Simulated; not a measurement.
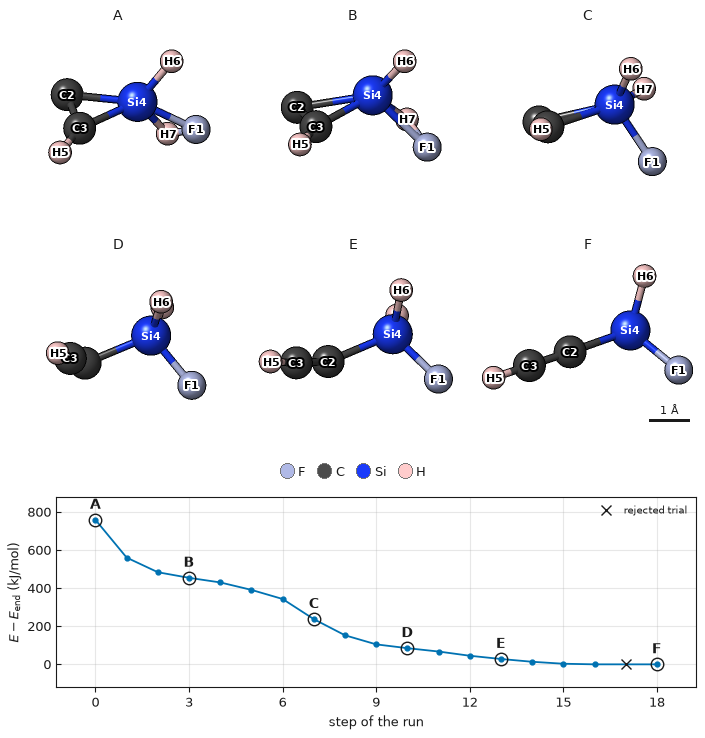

Frames of a relaxation of C2H3FSi, marked on the history of the run. The picture is a ball-and-stick view, seen at a tilt.



Computed with an electronic-structure code, RKS PBE-D4/def2-SVP. (force threshold 0.03 eV/Å; at most 250 steps)

### What happens along the run?

C2 moves most after the best rigid fit: 1.28 Å. Largest moves by element: C 1.28 Å, H 1.15 Å, F 0.73 Å, Si 0.65 Å. Some distances before and after: F1–H7 0.893 → 2.542 Å, C3–Si4 1.829 → 3.060 Å, C2–C3 1.323 → 1.229 Å, F1–Si4 1.710 → 1.638 Å. Bonds break, among them: C3–Si4 (1.83 → 3.06 Å), F1–H7 (0.89 → 2.54 Å). Bond angles that change, for instance: C3–C2–Si4 69.9° → 179.2°, F1–Si4–H7 31.5° → 108.2°, F1–Si4–C2 153.1° → 109.3°. After 17 accepted moves (18 points after the start) the energy has fallen by 758.5 kJ/mol. The largest force component goes from 10 to 0.0037 eV/Å. The line search rejected the trial step at point 17 of the run, counted from 0. From step 0 to 3: H7 moves most (0.50 Å), energy −304.2 kJ/mol. From step 3 to 7: H7 moves most (0.75 Å), energy −217.0 kJ/mol. From step 7 to 10: C2 moves most (0.44 Å), energy −152.4 kJ/mol. From step 10 to 13: H5 moves most (0.58 Å), energy −56.8 kJ/mol. From step 13 to 18: H5 moves most (0.56 Å), energy −28.1 kJ/mol.

```tsv
step	E − E(0), kJ/mol	largest force component, eV/Å	note
0	0.00	10.0919	
1	-198.16	3.3597	
2	-274.91	1.2718	
3	-304.22	2.0791	
4	-328.43	2.8986	
5	-367.60	3.4837	
6	-415.40	4.1994	
7	-521.18	3.6992	
8	-605.96	2.2400	
9	-653.60	1.1532	
10	-673.57	1.0539	
11	-691.18	1.3654	
12	-713.33	1.3106	
13	-730.37	1.2989	
14	-744.94	0.5354	
15	-755.29	0.2503	
16	-758.40	0.0344	
17	-758.29	0.1144	rejected
18	-758.48	0.0037
```

Cost: the run behind this (7 atoms in its input) took 18 s of wall time on 2 threads of Arm Neoverse V2. Launch command: `dft run in.yaml --threads 2 --pin off --events-out ev --progress --plain --max-ram 4352MiB`. The host was shared, so the time is rough. The program was a development build.
